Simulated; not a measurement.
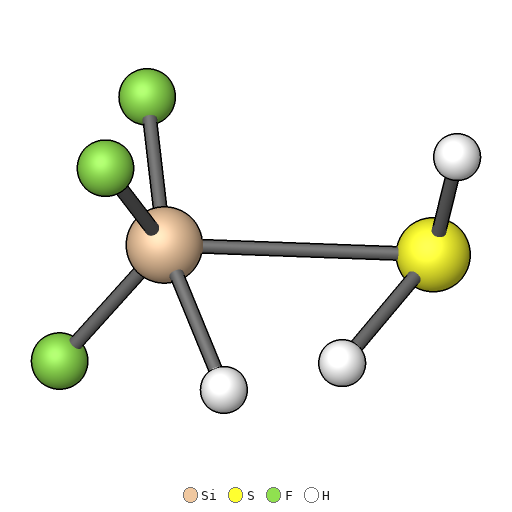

Sticks follow a distance rule. Harmonic vibrations computed with RKS PBE0-D4/def2-TZVP at a stationary point of the same level.

### How many imaginary frequencies does it have?

A first-order saddle point: one imaginary frequency, 1161i cm⁻¹.

### List the wavenumbers.

18 modes: 1161i, 48, 162, 240, 266, 371, 426, 465, 582, 810, 862, 884, 991, 1101, 1251, 1493, 1758, 2696 cm⁻¹.

A run of the PBE0-D4/def2-TZVP vibrational analysis behind this (8 atoms in its input) took 85 s (wall time) on 4 threads of Arm Neoverse V1. The host was shared, so the time is rough. The program was a development build.
